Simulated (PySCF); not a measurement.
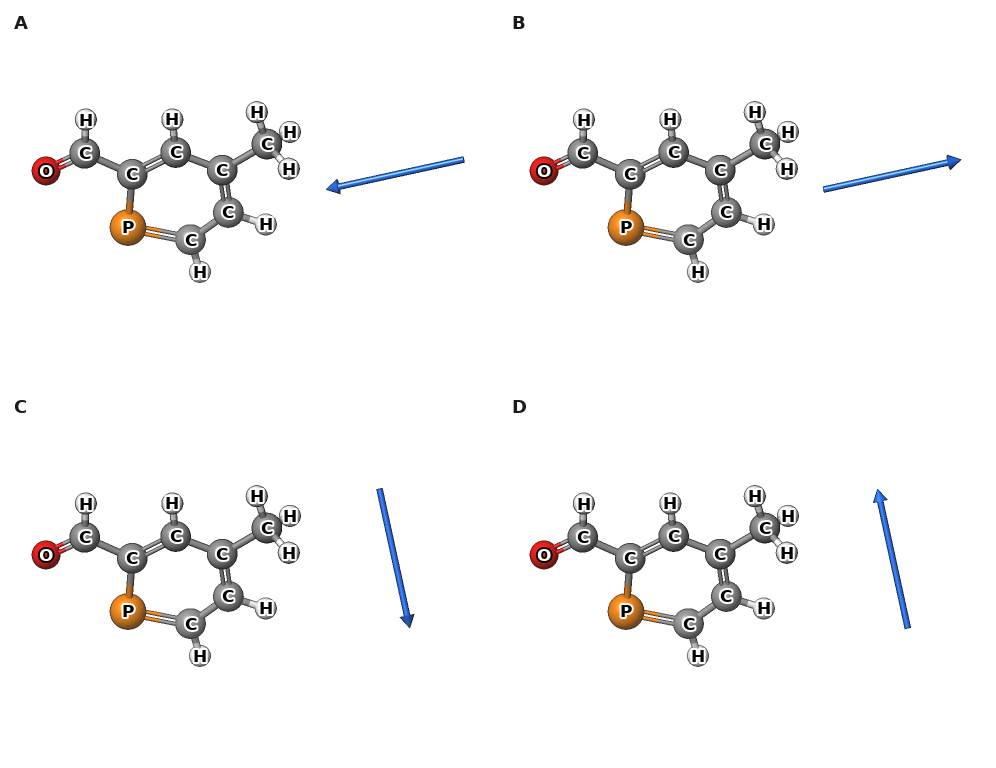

The same molecule four times, each with an arrow. The computed structure is the end point of a GFN2-xTB optimisation. No frequency run is at hand to confirm it as a minimum. Level of theory: CAM-B3LYP/def2-SVPD, gas phase (PySCF 2.14.0).

### Which arrow points along the dipole moment, from the negative to the positive end?

B. The dipole moment is 5.02 D.

The geometry is semi-empirical. Around P such bond lengths and angles can be off by a tenth of an ångström or more and by several degrees, and values that hang on the shape move with them.

The TDDFT CAM-B3LYP/def2-SVPD run behind this (16 atoms in its input) took 2.1 min of wall time on one thread of Arm Neoverse N1, with a peak memory of 1.1 GiB. The host was shared, so the time is rough.
